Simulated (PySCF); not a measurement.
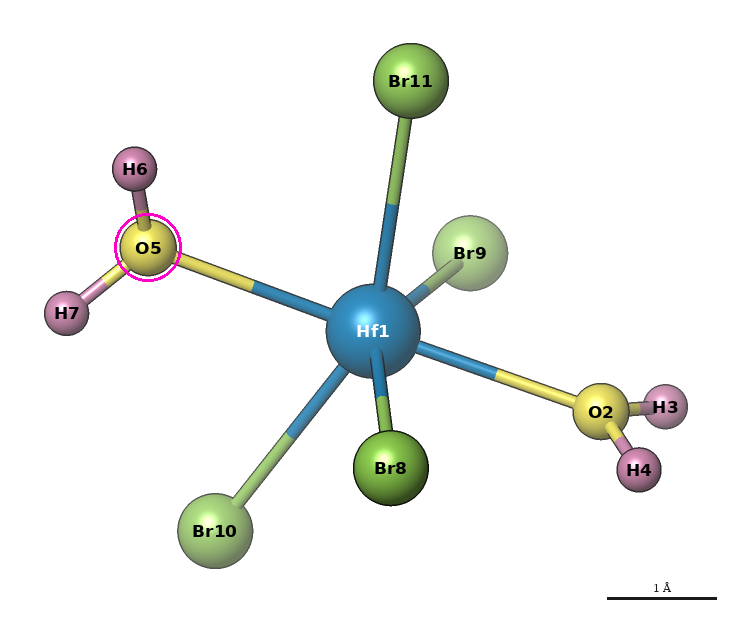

Orthographic view. Distant atoms are faded towards the background colour. Charge 0, singlet. Computed geometry: PBE0-D3(BJ)/def2-SVP optimisation. No frequency run is at hand to confirm it as a minimum.

> Which atoms are bonded to the circled atom?

The circled atom is O5; it is bonded to Hf1, H6, H7.

> Of O5 and H6, which is nearer the viewer?

H6; the bond to O5 points away from the viewer, so it looks shorter than its 0.97 Å.

> Which atom is nearest the viewer?

Br8, 2.1 Å in front of the mean position.

> Which atom is farthest from the viewer?

Br9, 2.4 Å behind the mean position.

Run time: the PBE0/pcSseg-1 Hf:def2-TZVP NMR shielding run behind this (11 atoms in its input) took 3.6 min (wall time) on one thread of AMD EPYC, with a peak memory of 1.6 GiB. The host was shared with other jobs.
